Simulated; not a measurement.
# RuSe (zincblende): from the first guess to the electronic structure

Aim: bring RuSe (zincblende) to zero pressure, then compute its bands, density of states and charges. The start comes from a prototype table, not from a measured structure.

Program: an electronic-structure code. Level of theory: DFT r²SCAN, scalar-relativistic, plane waves, PAW (the target; the first runs use scalar-relativistic PBE). These are calculated values, not measurements.

1 further run of the same task is left out (set aside as unsound or not needed). Runs told in other sessions of the task aren't counted.

### 1 The structure to begin with

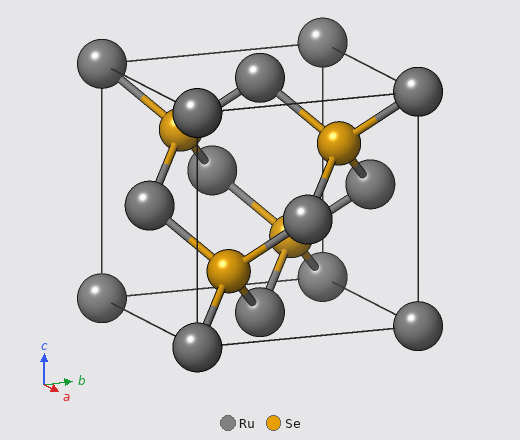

Start, viewed slightly off an axis; ruthenium grey, selenium amber. Atoms on the faces are drawn again on the opposite ones. The cell drawn here is the conventional one.

Coordinates:

```
Ru Se
1.0
     0.00000    2.88721    2.88721
     2.88721    0.00000    2.88721
     2.88721    2.88721    0.00000
Ru Se
1 1
Cartesian
  0.0000 0.0000 0.0000
  1.4436 1.4436 1.4436
```

### 2 At the starting volume (PBE, 6×6×6 mesh)

Contents of input.yaml:

```yaml
crystal:
  lattice:
    - [0.0, 2.8872132262, 2.8872132262]
    - [2.8872132262, 0.0, 2.8872132262]
    - [2.8872132262, 2.8872132262, 0.0]
  atoms:
    - { symbol: Ru, position: [0.0, 0.0, 0.0] }
    - { symbol: Se, position: [0.25, 0.25, 0.25] }
basis:
  ecutwfc: 420
  ecutrho_ratio: 4
kpoints:
  mp_grid: { grid: [6, 6, 6] }
hamiltonian:
  xc: pbe
scf:
  occupations: { method: gaussian, width: 0.05 }
output:
  forces: true
  stress: true
  eigenvalues: true
```

Run with:

```sh
> dft run input.yaml --threads 2 --pin off --max-ram 2662MiB --backend cpu --events-out ev --progress --plain --runs-dir out
```

Standard output, cut to the lines that bear on the results:

```text
Warning: RAYON_NUM_THREADS=2 ignored (pool sized by the plan → 2); use --threads N
[...]
Pseudopotentials: kind: paw
Pseudopotential: Ru, paw, valence charge 16, recommended cutoff 420 eV (normal), Ru.paw
Pseudopotential: Se, paw, valence charge 16, recommended cutoff 420 eV (normal), Se.paw
Functional definition: PBE
[...]
Crystal: 2 atoms, lattice volume = 48.136 Å³
Basis set: ecut = 420 eV, 941 PW (Γ), exchange–correlation on 60×60×60 points (8 copies of the dense FFT grid, shifted against one another)
Bands: 20, of which v1, the nominal top of the filled ones, is band 16 counted from 1 (15 counted from 0)
Symmetry: 24 space group operations
Space group: F-43m (ITA 216), of the structure as read, at distance tolerance 3.6e-5 Å
k-points: 16 of 216 (time reversal used)
[...]
SCF iter   1: F=—  HF=-11347.181877 eV  |F-HF|=—  |Δ(HF+E_count)|=         —  Δρ=2.20e-3  dr2=2.53e-3  ethr=1.77e-3  ⟨swp⟩=5.8  Hψ=1424  notcnv=0
[...]
SCF iter   6: F=-11347.183400 eV  HF=-11347.183400 eV  |F-HF|=1.12e-9  |Δ(HF+E_count)|=   2.18e-8  Δρ=1.99e-6  dr2=1.11e-9  ethr=1.18e-10  ⟨swp⟩=3.1  Hψ=1221  notcnv=0
[...]
SCF converged after 6 iterations
Free energy (F): -11347.183400 eV
[...]
E sigma→0 (E₀):  -11347.182544 eV
Entropy (-TS):   -0.001711 eV (-0.856 meV/atom)
Fermi energy:    10.249831 eV
[...]
--- Forces (eV/Å), atoms counted from 1 ---
  atom   1  Ru    -0.00000000    -0.00000000     0.00000000
  atom   2  Se    -0.00000000     0.00000000    -0.00000000
[...]
--- Stress (GPa, compression-positive) ---
      -11.727348       0.000000       0.000000
       -0.000000     -11.727348      -0.000000
        0.000000      -0.000000     -11.727348
  P = ⅓ Tr σ = -11.7273 GPa (-117.273 kbar)
--- Band table (eV; the first three rows and the last of 16) ---
  k-point 0: bands = ["-62.0840", "-38.5593", "-38.5593", "-38.5593", "-38.5523", "-38.5523", "-32.1176", "-32.1176", "-32.1176", "-4.0782", "5.6407", "5.6407", "5.6407", "8.8354", "8.8354", "11.7004", "12.9386", "12.9386", "12.9386", "17.3725"]
[...]
```

Run time: 0.72 s. Hardware: 2 threads of Arm Neoverse V2, shared host; peak memory 0.3 GiB.

Result: volume 24.068 Å³/atom, pressure -11.73 GPa, metallic.

### 3 Volume 22.186 Å³/atom (PBE, 6×6×6 mesh)

input.yaml: that of step 2 with these lines changed.

```diff
@@ -2,5 +2,5 @@
   lattice:
-    - [0.0, 2.8872132262, 2.8872132262]
-    - [2.8872132262, 0.0, 2.8872132262]
-    - [2.8872132262, 2.8872132262, 0.0]
+    - [0.0, 2.8099194481, 2.8099194481]
+    - [2.8099194481, 0.0, 2.8099194481]
+    - [2.8099194481, 2.8099194481, 0.0]
   atoms:
```

Run with:

```sh
> dft run input.yaml --threads 2 --pin off --max-ram 2662MiB --backend cpu --events-out ev --progress --plain --runs-dir out
```

Standard output, cut to the lines that bear on the results:

```text
Warning: RAYON_NUM_THREADS=2 ignored (pool sized by the plan → 2); use --threads N
[...]
[... 4 set-up lines as earlier in the session ...]
[...]
Crystal: 2 atoms, lattice volume = 44.372 Å³
Basis set: ecut = 420 eV, 893 PW (Γ), exchange–correlation on 54×54×54 points (8 copies of the dense FFT grid, shifted against one another)
Bands: 20, of which v1, the nominal top of the filled ones, is band 16 counted from 1 (15 counted from 0)
[... 1 set-up line as earlier in the session ...]
Space group: F-43m (ITA 216), of the structure as read, at distance tolerance 3.5e-5 Å
k-points: 16 of 216 (time reversal used)
[...]
SCF iter   1: F=—  HF=-11347.397929 eV  |F-HF|=—  |Δ(HF+E_count)|=         —  Δρ=2.65e-3  dr2=3.99e-3  ethr=1.77e-3  ⟨swp⟩=5.9  Hψ=1431  notcnv=0
[...]
SCF iter   6: F=-11347.399061 eV  HF=-11347.399061 eV  |F-HF|=1.05e-9  |Δ(HF+E_count)|=   2.54e-8  Δρ=2.57e-6  dr2=2.16e-9  ethr=1.57e-10  ⟨swp⟩=3.2  Hψ=1260  notcnv=0
[...]
SCF converged after 6 iterations
Free energy (F): -11347.399061 eV
[...]
E sigma→0 (E₀):  -11347.398211 eV
Entropy (-TS):   -0.001701 eV (-0.851 meV/atom)
Fermi energy:    11.607151 eV
[...]
--- Forces (eV/Å), atoms counted from 1 ---
  atom   1  Ru    -0.00000000     0.00000000    -0.00000000
  atom   2  Se    -0.00000000    -0.00000000     0.00000000
[...]
--- Stress (GPa, compression-positive) ---
       -6.109888      -0.000000       0.000000
       -0.000000      -6.109888      -0.000000
        0.000000      -0.000000      -6.109888
  P = ⅓ Tr σ = -6.1099 GPa (-61.099 kbar)
--- Band table (eV; the first three rows and the last of 16) ---
  k-point 0: bands = ["-60.8575", "-37.3755", "-37.3755", "-37.3755", "-37.3651", "-37.3651", "-30.9054", "-30.9054", "-30.9054", "-3.1658", "6.5577", "6.5577", "6.5577", "9.9569", "9.9569", "13.2030", "14.6240", "14.6240", "14.6240", "18.9024"]
[...]
```

Run time: 0.7 s. Hardware: 2 threads of Arm Neoverse V2, shared host; peak memory 0.3 GiB.

Read off: volume 22.186 Å³/atom, pressure -6.11 GPa, no gap.

### 4 Volume 20.811 Å³/atom (PBE, 6×6×6 mesh)

input.yaml: that of step 3 with these lines changed.

```diff
@@ -2,5 +2,5 @@
   lattice:
-    - [0.0, 2.8099194481, 2.8099194481]
-    - [2.8099194481, 0.0, 2.8099194481]
-    - [2.8099194481, 2.8099194481, 0.0]
+    - [0.0, 2.7506307212, 2.7506307212]
+    - [2.7506307212, 0.0, 2.7506307212]
+    - [2.7506307212, 2.7506307212, 0.0]
   atoms:
```

Run with:

```sh
> dft run input.yaml --threads 2 --pin off --max-ram 2662MiB --backend cpu --events-out ev --progress --plain --runs-dir out
```

Standard output, cut to the lines that bear on the results:

```text
Warning: RAYON_NUM_THREADS=2 ignored (pool sized by the plan → 2); use --threads N
[...]
[... 4 set-up lines as earlier in the session ...]
[...]
Crystal: 2 atoms, lattice volume = 41.622 Å³
Basis set: ecut = 420 eV, 869 PW (Γ), exchange–correlation on 54×54×54 points (8 copies of the dense FFT grid, shifted against one another)
Bands: 20, of which v1, the nominal top of the filled ones, is band 16 counted from 1 (15 counted from 0)
[... 2 set-up lines as earlier in the session ...]
k-points: 16 of 216 (time reversal used)
[...]
SCF iter   1: F=—  HF=-11347.450803 eV  |F-HF|=—  |Δ(HF+E_count)|=         —  Δρ=3.16e-3  dr2=4.72e-3  ethr=1.77e-3  ⟨swp⟩=5.9  Hψ=1459  notcnv=0
[...]
SCF iter   6: F=-11347.451254 eV  HF=-11347.451254 eV  |F-HF|=4.41e-9  |Δ(HF+E_count)|=   1.75e-8  Δρ=2.96e-6  dr2=2.55e-9  ethr=1.15e-10  ⟨swp⟩=3.1  Hψ=1264  notcnv=0
[...]
SCF converged after 6 iterations
Free energy (F): -11347.451254 eV
[...]
E sigma→0 (E₀):  -11347.450336 eV
Entropy (-TS):   -0.001837 eV (-0.918 meV/atom)
Fermi energy:    12.751637 eV
[...]
--- Forces (eV/Å), atoms counted from 1 ---
  atom   1  Ru    -0.00000000    -0.00000000     0.00000000
  atom   2  Se    -0.00000000    -0.00000000    -0.00000000
[...]
--- Stress (GPa, compression-positive) ---
        0.458679      -0.000000       0.000000
       -0.000000       0.458679      -0.000000
        0.000000      -0.000000       0.458679
  P = ⅓ Tr σ = 0.4587 GPa (4.587 kbar)
--- Band table (eV; the first three rows and the last of 16) ---
  k-point 0: bands = ["-59.8248", "-36.3728", "-36.3728", "-36.3728", "-36.3589", "-36.3589", "-29.8865", "-29.8865", "-29.8865", "-2.3980", "7.3332", "7.3332", "7.3332", "10.8956", "10.8956", "14.4667", "16.0436", "16.0436", "16.0436", "20.2028"]
[...]
```

Run time: 0.68 s. Hardware: 2 threads of Arm Neoverse V2, shared host; peak memory 0.3 GiB.

Result: volume 20.811 Å³/atom, pressure 0.46 GPa, metallic.

### 5 First run at r²SCAN

input.yaml: that of step 4 with these lines changed.

```diff
@@ -9,8 +9,8 @@
 basis:
-  ecutwfc: 420
+  ecutwfc: 500
   ecutrho_ratio: 4
 kpoints:
-  mp_grid: { grid: [6, 6, 6] }
+  mp_grid: { grid: [10, 10, 10] }
 hamiltonian:
-  xc: pbe
+  xc: r2scan
 scf:
```

Run with:

```sh
> dft run input.yaml --threads 2 --pin off --max-ram 2662MiB --backend cpu --events-out ev --progress --plain --runs-dir out
```

Standard output, cut to the lines that bear on the results:

```text
Warning: RAYON_NUM_THREADS=2 ignored (pool sized by the plan → 2); use --threads N
[...]
[... 1 set-up line as earlier in the session ...]
Pseudopotential: Ru, paw, valence charge 16, recommended cutoff 500 eV (meta_gga), Ru.paw
Pseudopotential: Se, paw, valence charge 16, recommended cutoff 500 eV (meta_gga), Se.paw
Functional definition: r2SCAN
[...]
Crystal: 2 atoms, lattice volume = 41.622 Å³
Basis set: ecut = 500 eV, 1067 PW (Γ), exchange–correlation on 120×120×120 points (64 copies of the dense FFT grid, shifted against one another)
Bands: 20, of which v1, the nominal top of the filled ones, is band 16 counted from 1 (15 counted from 0)
[... 2 set-up lines as earlier in the session ...]
k-points: 47 of 1000 (time reversal used)
[...]
SCF iter   1: F=—  HF=-11368.644239 eV  |F-HF|=—  |Δ(HF+E_count)|=         —  Δρ=5.40e-3  dr2=5.44e-3  dr2_τ=2.16e-2  ethr=1.77e-3  ⟨swp⟩=6.1  Hψ=4316  notcnv=0
[...]
SCF iter   6: F=-11368.653423 eV  HF=-11368.653423 eV  |F-HF|=1.16e-8  |Δ(HF+E_count)|=   1.82e-7  Δρ=1.19e-5  dr2=5.48e-8  dr2_τ=1.74e-9  ethr=3.13e-10  ⟨swp⟩=6.4  Hψ=4414  notcnv=0
[...]
SCF converged after 6 iterations
Free energy (F): -11368.653423 eV
[...]
E sigma→0 (E₀):  -11368.652167 eV
Entropy (-TS):   -0.002513 eV (-1.256 meV/atom)
Fermi energy:    12.535841 eV
[...]
--- Forces (eV/Å), atoms counted from 1 ---
  atom   1  Ru    -0.00000000     0.00000000     0.00000000
  atom   2  Se    -0.00000000     0.00000000     0.00000000
[...]
--- Stress (GPa, compression-positive) ---
       -2.438784      -0.000000       0.000000
       -0.000000      -2.438784      -0.000000
        0.000000      -0.000000      -2.438784
  P = ⅓ Tr σ = -2.4388 GPa (-24.388 kbar)
--- Band table (eV; the first three rows and the last of 47) ---
  k-point 0: bands = ["-62.1398", "-37.4390", "-37.4390", "-37.4390", "-37.4224", "-37.4224", "-31.4249", "-31.4249", "-31.4249", "-3.1341", "6.9305", "6.9305", "6.9305", "10.6095", "10.6095", "14.7959", "16.0878", "16.0878", "16.0878", "20.4989"]
[...]
```

Wall time 3.2 s (2 threads of Arm Neoverse V2, shared host); peak memory 0.47 GiB.

This gives: volume 20.811 Å³/atom, pressure -2.44 GPa, a metal on this mesh.

### 6 Next volume: 20.473 Å³/atom

input.yaml: that of step 5 with these lines changed.

```diff
@@ -2,5 +2,5 @@
   lattice:
-    - [0.0, 2.7506307212, 2.7506307212]
-    - [2.7506307212, 0.0, 2.7506307212]
-    - [2.7506307212, 2.7506307212, 0.0]
+    - [0.0, 2.735642098, 2.735642098]
+    - [2.735642098, 0.0, 2.735642098]
+    - [2.735642098, 2.735642098, 0.0]
   atoms:
```

Run with:

```sh
> dft run input.yaml --threads 2 --pin off --max-ram 2662MiB --backend cpu --events-out ev --progress --plain --runs-dir out
```

Standard output, cut to the lines that bear on the results:

```text
Warning: RAYON_NUM_THREADS=2 ignored (pool sized by the plan → 2); use --threads N
[...]
[... 4 set-up lines as earlier in the session ...]
[...]
Crystal: 2 atoms, lattice volume = 40.946 Å³
Basis set: ecut = 500 eV, 1037 PW (Γ), exchange–correlation on 120×120×120 points (64 copies of the dense FFT grid, shifted against one another)
Bands: 20, of which v1, the nominal top of the filled ones, is band 16 counted from 1 (15 counted from 0)
[... 1 set-up line as earlier in the session ...]
Space group: F-43m (ITA 216), of the structure as read, at distance tolerance 3.4e-5 Å
k-points: 47 of 1000 (time reversal used)
[...]
SCF iter   1: F=—  HF=-11368.649808 eV  |F-HF|=—  |Δ(HF+E_count)|=         —  Δρ=5.33e-3  dr2=5.33e-3  dr2_τ=2.19e-2  ethr=1.77e-3  ⟨swp⟩=6.0  Hψ=4333  notcnv=0
[...]
SCF iter   6: F=-11368.659589 eV  HF=-11368.659589 eV  |F-HF|=1.52e-8  |Δ(HF+E_count)|=   2.91e-7  Δρ=1.15e-5  dr2=5.20e-8  dr2_τ=1.82e-9  ethr=3.13e-10  ⟨swp⟩=6.5  Hψ=4400  notcnv=0
[...]
SCF converged after 6 iterations
Free energy (F): -11368.659589 eV
[...]
E sigma→0 (E₀):  -11368.658377 eV
Entropy (-TS):   -0.002424 eV (-1.212 meV/atom)
Fermi energy:    12.833478 eV
[...]
--- Forces (eV/Å), atoms counted from 1 ---
  atom   1  Ru    -0.00000000     0.00000000    -0.00000000
  atom   2  Se    -0.00000000     0.00000000     0.00000000
[...]
--- Stress (GPa, compression-positive) ---
       -0.448378      -0.000000       0.000000
        0.000000      -0.448378      -0.000000
        0.000000      -0.000000      -0.448378
  P = ⅓ Tr σ = -0.4484 GPa (-4.484 kbar)
--- Band table (eV; the first three rows and the last of 47) ---
  k-point 0: bands = ["-61.8654", "-37.1728", "-37.1728", "-37.1728", "-37.1549", "-37.1549", "-31.1542", "-31.1542", "-31.1542", "-2.9318", "7.1341", "7.1341", "7.1341", "10.8579", "10.8579", "15.1382", "16.4693", "16.4693", "16.4693", "20.8498"]
[...]
```

Run time: 3.2 s. Hardware: 2 threads of Arm Neoverse V2, shared host; peak memory 0.47 GiB.

Result: volume 20.473 Å³/atom, pressure -0.45 GPa, metallic.

### 7 Stepping to 20.401 Å³/atom

input.yaml: that of step 6 with these lines changed.

```diff
@@ -2,5 +2,5 @@
   lattice:
-    - [0.0, 2.735642098, 2.735642098]
-    - [2.735642098, 0.0, 2.735642098]
-    - [2.735642098, 2.735642098, 0.0]
+    - [0.0, 2.7324236492, 2.7324236492]
+    - [2.7324236492, 0.0, 2.7324236492]
+    - [2.7324236492, 2.7324236492, 0.0]
   atoms:
```

Run with:

```sh
> dft run input.yaml --threads 2 --pin off --max-ram 2662MiB --backend cpu --events-out ev --progress --plain --runs-dir out
```

Standard output, cut to the lines that bear on the results:

```text
Warning: RAYON_NUM_THREADS=2 ignored (pool sized by the plan → 2); use --threads N
[...]
[... 4 set-up lines as earlier in the session ...]
[...]
Crystal: 2 atoms, lattice volume = 40.801 Å³
Basis set: ecut = 500 eV, 1037 PW (Γ), exchange–correlation on 120×120×120 points (64 copies of the dense FFT grid, shifted against one another)
Bands: 20, of which v1, the nominal top of the filled ones, is band 16 counted from 1 (15 counted from 0)
[... 2 set-up lines as earlier in the session ...]
k-points: 47 of 1000 (time reversal used)
[...]
SCF iter   1: F=—  HF=-11368.649876 eV  |F-HF|=—  |Δ(HF+E_count)|=         —  Δρ=5.32e-3  dr2=5.30e-3  dr2_τ=2.19e-2  ethr=1.77e-3  ⟨swp⟩=6.0  Hψ=4327  notcnv=0
[...]
SCF iter   6: F=-11368.659786 eV  HF=-11368.659786 eV  |F-HF|=1.35e-8  |Δ(HF+E_count)|=   3.12e-7  Δρ=1.14e-5  dr2=5.02e-8  dr2_τ=1.92e-9  ethr=3.13e-10  ⟨swp⟩=6.5  Hψ=4399  notcnv=0
[...]
SCF converged after 6 iterations
Free energy (F): -11368.659786 eV
[...]
E sigma→0 (E₀):  -11368.658583 eV
Entropy (-TS):   -0.002406 eV (-1.203 meV/atom)
Fermi energy:    12.898228 eV
[...]
--- Forces (eV/Å), atoms counted from 1 ---
  atom   1  Ru    -0.00000000     0.00000000    -0.00000000
  atom   2  Se     0.00000000     0.00000000     0.00000000
[...]
--- Stress (GPa, compression-positive) ---
        0.002141      -0.000000       0.000000
       -0.000000       0.002141      -0.000000
        0.000000      -0.000000       0.002141
  P = ⅓ Tr σ = 0.0021 GPa (0.021 kbar)
--- Band table (eV; the first three rows and the last of 47) ---
  k-point 0: bands = ["-61.8057", "-37.1148", "-37.1148", "-37.1148", "-37.0967", "-37.0967", "-31.0954", "-31.0954", "-31.0954", "-2.8878", "7.1785", "7.1785", "7.1785", "10.9119", "10.9119", "15.2126", "16.5522", "16.5522", "16.5522", "20.9263"]
[...]
```

It took 3.2 s on 2 threads of Arm Neoverse V2, shared host; peak memory 0.47 GiB.

This gives: volume 20.401 Å³/atom, pressure 0.00 GPa, no gap.

### 8 The way to zero pressure

| step | level | mesh | relaxed | volume (Å³/atom) | pressure (GPa) |
| --- | --- | --- | --- | --- | --- |
| 2 | PBE | 6×6×6 | nothing | 24.068 | -11.73 |
| 3 | PBE | 6×6×6 | nothing | 22.186 | -6.11 |
| 4 | PBE | 6×6×6 | nothing | 20.811 | 0.46 |
| 5 | r²SCAN | 10×10×10 | nothing | 20.811 | -2.44 |
| 6 | r²SCAN | 10×10×10 | nothing | 20.473 | -0.45 |
| 7 | r²SCAN | 10×10×10 | nothing | 20.401 | 0.00 |

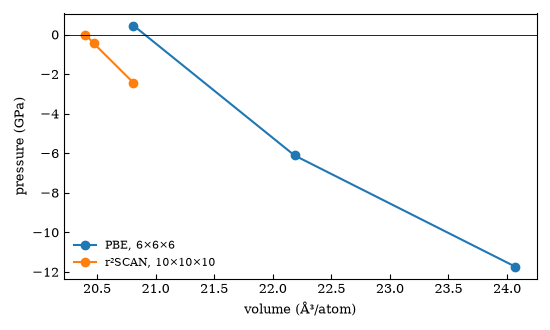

Pressure against volume, run by run.

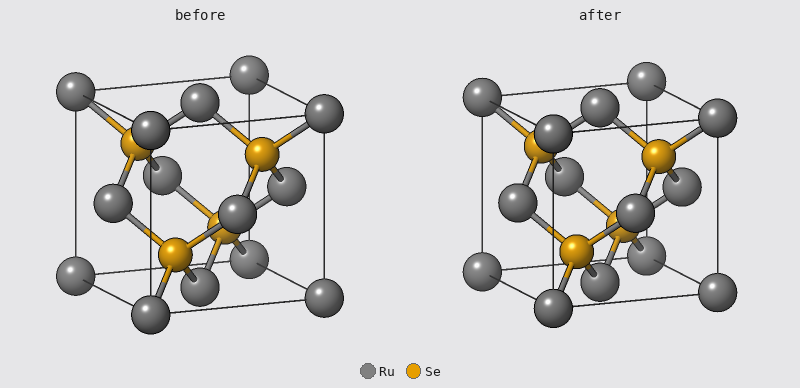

Before and after, drawn at the same scale. Drawn in the start's conventional cell.

How the cell compares, before and after:

| cell as typed | before | after | change |
| --- | --- | --- | --- |
| a (Å) | 4.083 | 3.864 | -5.4 % |
| b (Å) | 4.083 | 3.864 | -5.4 % |
| c (Å) | 4.083 | 3.864 | -5.4 % |
| volume (Å³/atom) | 24.068 | 20.401 | -15.2 % |
| shortest distance (Å) | 2.500 | 2.366 | -5.4 % |
| space group | F-43m | F-43m | same |

(Part 1 of 2 ends here.)
